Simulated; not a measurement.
# Single-point calculation of GdN

- system: GdN (2 atoms in the cell)
- method: DFT, revPBE, plane waves, PAW, Ueff = 6 eV on Gd f, spin-polarised

The structure was built on a prototype by a generator; it need not be a known phase. Figures and captions count atoms from 1; the log counts them from 0 in places.

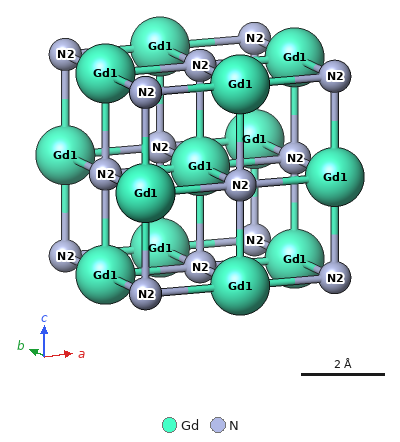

Figure 1. The structure (ball-and-stick view of the cell 4 times as large as that of the calculation, set on its symmetry axes, seen slightly off an axis; atoms are numbered from 1 in the order of the input). Near neighbours in the crystal (not all of them lie inside the picture): Gd has 6 N at 2.50 Å; N has 6 Gd at 2.50 Å.

Results in brief

- outcome: converged
- space group (tolerance 0.01 Å): Fm-3m (225)
- electrons treated: 23
- free energy: −9727.9515 eV
- Fermi energy: 14.538 eV
- net moment of the cell: 7.00 μB
- integrated absolute moment: 7.28 μB
- pressure: 2.73 GPa
- largest force (length of the vector): under 0.001 eV/Å
- hardware: 4 threads of Arm Neoverse V1, 24 GiB of memory available, shared host
- wall time: 2.4 s (CPU time 7.7 s)
- peak memory: 0.42 GiB

Remarks

Settings chosen away from the usual ones: hamiltonian.xc = "revpbe", kpoints.mp_grid.shift = [0.5, 0.5, 0.5]. Warnings of the run: the k-point mesh lowers the symmetry that the run can use. DFT+U on an f shell has many self-consistent states, and spin–orbit coupling is left out here.

Input file
```yaml
crystal:
  lattice:
    - [0.0, 2.4994985661, 2.4994985661]
    - [2.4994985661, 0.0, 2.4994985661]
    - [2.4994985661, 2.4994985661, 0.0]
  atoms:
    - { symbol: Gd, position: [0.5, 0.5, 0.5], spin: 7.0 }
    - { symbol: "N", position: [0.0, 0.0, 0.0] }
basis:
  ecutwfc: 420
  ecutrho_ratio: 4
kpoints:
  mp_grid: { grid: [8, 8, 8], shift: [0.5, 0.5, 0.5] }
hamiltonian:
  xc: revpbe
  hubbard: { sites: [{ species: Gd, l: f, u_eff: 6.0 }] }
scf:
  occupations: { method: gaussian, width: 0.05 }
output:
  forces: true
  stress: true
magnetization:
  spin_polarized: true
```

Launch command:
```bash
dft run input.yaml --threads 4 --pin off --max-ram 6144MiB --backend cpu --events-out ev --progress --plain --runs-dir out
```

What the program printed
```
Warning: crystal.symmetry: narrowed to the stabiliser of the k-point mesh — unitary ops 48 → 12; excluded 36 operations that carry a point of the 8×8×8 mesh (shift [0.5, 0.5, 0.5]) off the mesh (the run samples exactly the mesh kpoints.mp_grid names, as under crystal.symmetry.detect: false, and its converged state has the mesh's symmetry, not the crystal's; ε∞, the Born charges and the force constants of a linear response (`dielectric:` by the response, `phonons.method: dfpt`) are averaged over those of the crystal's operations that the state keeps within a tolerance, where `mesh_tensors`, `unaveraged_element` or `gamma_mean_max_change_ev_ang2` stands beside them; a row that `dielectric.field_direction` solves alone is averaged likewise, with nothing beside; a Γ-centred mesh of equal divisions is mapped onto itself by every operation and keeps the whole group, as does a half-shifted one under kpoints.further_shifts: images)
Gd: projections on atomic orbitals take those of the free atom [Kr 4d10] 4f7 5s2 5p6 5d1 6s2, of charge +0.00 (hamiltonian.pseudopotentials.projection_atoms); the dataset's partial waves leave at most 2.5e-4 of an orbital's norm unspanned inside its sphere
N: projections on atomic orbitals take those of the free atom [He] 2s2 2p3, of charge +0.00 (hamiltonian.pseudopotentials.projection_atoms); the dataset's partial waves leave at most 9.3e-9 of an orbital's norm unspanned inside its sphere
Engine: dft, aarch64-unknown-linux-gnu
Pseudopotentials: kind: paw
Pseudopotential: Gd, paw, valence charge 18, recommended cutoff 420 eV (normal), Gd.paw
Pseudopotential: N, paw, valence charge 5, recommended cutoff 420 eV (normal), N.paw
Functional definition: revPBE
  parameter kappa = 1.245
  parameter beta = 0.06672455060314922
  exchange = pbe_x(kappa = kappa, mu = beta*pi^2/3)
  correlation = pbe_c(beta = beta)
Crystal: 2 atoms, lattice volume = 31.231 Å³
Basis set: ecut = 420 eV, 609 PW (Γ), exchange–correlation on 48×48×48 points (8 copies of the dense FFT grid, shifted against one another)
Bands: 19, of which v1, the nominal top of the filled ones, is band 12 counted from 1 (11 counted from 0)
Symmetry: 12 space group operations
k-points: 60 of 512
Non-local potential: Gd, projectors of the file, l = 0: 3, l = 1: 2, l = 2: 2, l = 3: 3
Non-local potential: N, projectors of the file, l = 0: 2, l = 1: 2, l = 2: 1
PAW form: soft (Blöchl's): semilocal exchange-correlation on the pseudo side does not see the compensation charge
PAW frozen core: Gd, regenerated for the run's functional, and the local potential with it (the file was generated under x = pbe(κ = 0.804, μ = 0.2195149727645171), c = pbe(β = 0.06672455060314922))
PAW frozen core: N, regenerated for the run's functional, and the local potential with it (the file was generated under x = pbe(κ = 0.804, μ = 0.2195149727645171), c = pbe(β = 0.06672455060314922))
PAW one-centre angular grid: Gd, 590 points (default); XC on 64 Gauss nodes
PAW one-centre angular grid: N, 110 points (default); XC on 64 Gauss nodes
Initial density: superposition of atomic densities (chi_scale 0.1, normalization cell, long waves kept (reshape's long-wave potential 0.00 eV rms))
Starting moments: Σ|m| = 7 μB on 1 of 2 sites
Initial wavefunctions: pseudopotential atomic-orbital guess
Functional: x = revpbe(κ = 1.245, μ = 0.2195149727645171), c = pbe(β = 0.06672455060314922)
SCF iter   1: F=—  HF=-9727.054498 eV  |F-HF|=—  |Δ(HF+E_count)|=         —  Δρ=5.68e-2 (↑3.05e-2 ↓5.68e-2)  dr2=8.57e-1  dr2_m=3.85e-1  M=7.000 μB ∫|m|=7.135 μB  β_m=0.30  ethr=3.10e-3  ⟨swp⟩=5.8  Hψ=9490  notcnv=0
Mixer restart at iter 1: flushing history
preconditioner: auto → none  [insulator: Δε(μ)=0.642 eV  Ē_g=14.302 eV  σ=0.050 eV  W_gap=1.00  n_scr=14 (ndim 8)  ℏωp=30.4 eV  f_vac=0.000  D(μ)=0.00/eV (n_scr^D=0)  ε∞_Penn≈5.5]
SCF iter   2: F=—  HF=-9727.413265 eV  |F-HF|=—  |Δ(HF+E_count)|=   3.59e-1  Δρ=3.87e-2 (↑2.86e-2 ↓3.87e-2)  dr2=1.91e-1  dr2_m=2.22e-1  M=7.000 μB ∫|m|=7.188 μB  β_m=0.46  ethr=3.10e-3  ⟨swp⟩=2.0  Hψ=4082  notcnv=0  defer=132
SCF iter   3: F=—  HF=-9727.774262 eV  |F-HF|=—  |Δ(HF+E_count)|=   3.61e-1  Δρ=2.54e-2 (↑1.24e-2 ↓2.54e-2)  dr2=2.41e-1  dr2_m=6.92e-2  M=7.000 μB ∫|m|=7.205 μB  β_m=0.56  ethr=8.28e-4  ⟨swp⟩=2.0  Hψ=3844  notcnv=0  defer=132
SCF iter   4: F=—  HF=-9727.950672 eV  |F-HF|=—  |Δ(HF+E_count)|=         —  Δρ=1.86e-3 (↑1.86e-3 ↓1.61e-3)  dr2=2.34e-3  dr2_m=3.62e-4  M=7.000 μB ∫|m|=7.264 μB  β_m=0.56  ethr=8.28e-4  ⟨swp⟩=2.3  Hψ=4004  notcnv=0  defer=132
Mixer restart at iter 4: flushing history
SCF iter   5: F=—  HF=-9727.951554 eV  |F-HF|=—  |Δ(HF+E_count)|=   8.82e-4  Δρ=1.84e-3 (↑1.05e-3 ↓1.84e-3)  dr2=1.89e-3  dr2_m=1.11e-4  M=7.000 μB ∫|m|=7.268 μB  β_m=0.54  ethr=1.02e-5  ⟨swp⟩=2.2  Hψ=4056  notcnv=0  defer=132
SCF iter   6: F=—  HF=-9727.951544 eV  |F-HF|=—  |Δ(HF+E_count)|=   9.85e-6  Δρ=1.22e-3 (↑1.22e-3 ↓4.67e-4)  dr2=1.14e-3  dr2_m=7.55e-5  M=7.000 μB ∫|m|=7.274 μB  β_m=0.48  ethr=8.21e-6  ⟨swp⟩=2.1  Hψ=3658  notcnv=0  defer=132
SCF iter   7: F=—  HF=-9727.951437 eV  |F-HF|=—  |Δ(HF+E_count)|=   1.07e-4  Δρ=3.23e-4 (↑3.23e-4 ↓1.96e-4)  dr2=8.73e-6  dr2_m=1.88e-5  M=7.000 μB ∫|m|=7.278 μB  β_m=0.74  ethr=4.95e-6  ⟨swp⟩=2.0  Hψ=2560  notcnv=0  defer=132
SCF iter   8: F=—  HF=-9727.951463 eV  |F-HF|=—  |Δ(HF+E_count)|=   2.56e-5  Δρ=9.37e-5 (↑9.37e-5 ↓6.41e-5)  dr2=9.05e-7  dr2_m=1.70e-6  M=7.000 μB ∫|m|=7.282 μB  β_m=0.81  ethr=3.80e-8  ⟨swp⟩=2.6  Hψ=3624  notcnv=0  defer=132
SCF iter   9: F=—  HF=-9727.951465 eV  |F-HF|=—  |Δ(HF+E_count)|=   2.37e-6  Δρ=2.01e-5 (↑2.01e-5 ↓8.10e-6)  dr2=1.31e-7  dr2_m=2.39e-8  M=7.000 μB ∫|m|=7.284 μB  β_m=0.66  ethr=3.93e-9  ⟨swp⟩=2.9  Hψ=3844  notcnv=0  defer=132
SCF iter  10: F=-9727.951465 eV  HF=-9727.951465 eV  |F-HF|=2.42e-9  |Δ(HF+E_count)|=   8.48e-8  Δρ=5.13e-6 (↑4.39e-6 ↓5.13e-6)  dr2=1.41e-8  dr2_m=2.44e-9  M=7.000 μB ∫|m|=7.284 μB  ethr=4.35e-10  ⟨swp⟩=3.0  Hψ=8713  notcnv=0
SCF 1 converged in 10 iterations: F = -9727.951465 eV  dr2 = 1.41e-8
  greatest PAW one-centre occupation: 0.999 electrons in one spin orbital (limit 2), on the Gd atom at site 0 (counted from 0), in its partial waves of l = 0
```

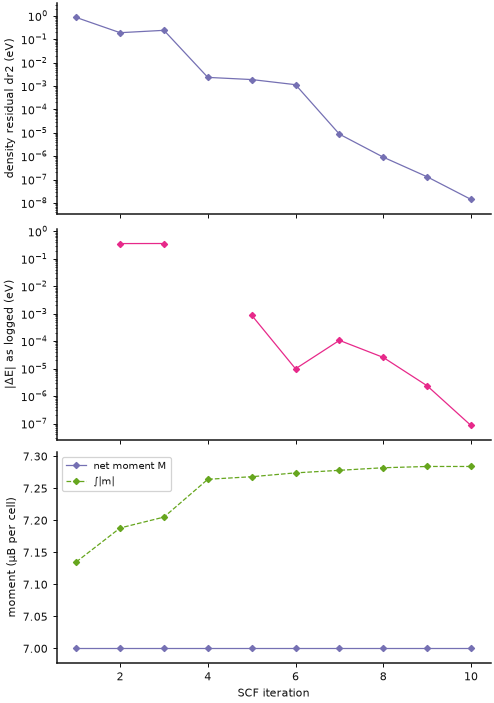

Figure 2. Convergence of the self-consistent field: density residual dr2, size of the energy change and magnetic moment against the SCF iteration. The residual falls almost steadily, with no more than small rises. The net moment stays at 7.0 μB per cell.

```
SCF converged after 10 iterations
Magnetization: 7.0000 μB (15.0000 up, 8.0000 down)
Absolute magnetization: 7.2844 μB (∫|ρ↑−ρ↓|, with the PAW one-centre terms)
Spin contamination: 0.0243 ħ² per cell (⟨S²⟩ above its minimum at these occupations)
Per-site moments (μB) at R_I (Å): [(6.935788010569547, 1.0310431585162503), (-0.14069047503916463, 1.0310431585162503)]
Free energy (F): -9727.951465 eV
Harris-Foulkes:  -9727.951465 eV  (|F-HF|=2.42e-9)
Internal energy: -9727.951424 eV  (E = F + TS)
E sigma→0 (E₀):  -9727.951445 eV
Entropy (-TS):   -0.000042 eV (-0.021 meV/atom)
Fermi energy:    14.538469 eV
--- Per-component energies (eV) ---
  E_band       = 45.512241
  E_kinetic    = 536.434803
  E_local      = -1906.181362  (includes V_loc(G=0)·N_el)
  E_nonlocal   = 328.035900
  E_hartree    = 779.745103
  E_xc         = -296.865344
  E_vxc        = -333.269864  (∫ρ·V_xc dr)
  E_hubbard    = 0.135550  (on-site DFT+U / exact-exchange correction)
  E_vhub       = -20.816916  (the Hubbard potential's part of the band-sum identity)
  E_paw        = -6582.064486  (= ΣΔE_a)
  E_vpaw       = -118.174796  (= ΣTr[D̂ρ^β])
  E_aug_tail   = 0.000093  (compensation charges beyond the density's cutoff)
  E_ewald      = -2587.082266
  E_core_change = -0.109414  (= ΣΔE_core)
  E_smearing   = -0.000042  (= −TS)
  E_closure    = -0.000000  (closes the sum)
  Σ components = -9727.951465   (vs F -9727.951465, Δ=0.00e0)
--- Forces (eV/Å), atoms counted from 1 ---
  atom   1  Gd     0.00000000     0.00000000    -0.00000000
  atom   2  N     -0.00000000     0.00000000    -0.00000000
  max |Σ_I F_I| component: 3.26e-29 eV/Å
--- Stress (GPa, compression-positive) ---
        2.726308      -0.046970      -0.046970
       -0.046970       2.726308      -0.046970
       -0.046970      -0.046970       2.726308
  P = ⅓ Tr σ = 2.7263 GPa (27.263 kbar)
Occupation matrices written to [file]
```

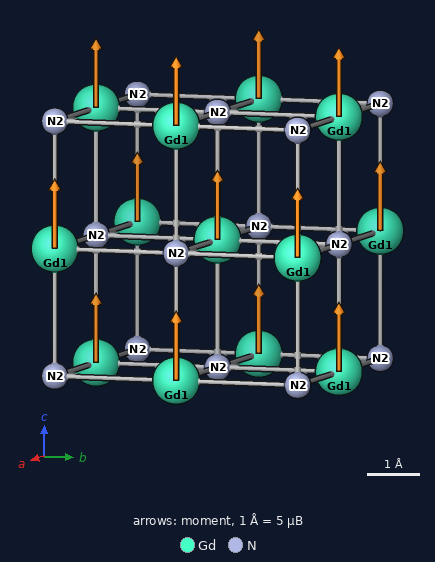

Figure 3. Magnetic moments of the sites as orange arrows (ball-and-stick view of the cell 4 times as large as that of the calculation, set on its symmetry axes, seen slightly off an axis; atoms are numbered from 1 in the order of the input); small moments hardly show. The run is collinear, so the axis drawn is arbitrary. Site moments: Gd1 (6.94 μB); N2 (−0.14 μB). They are counted near the atoms and needn't add up to the moment of the cell.
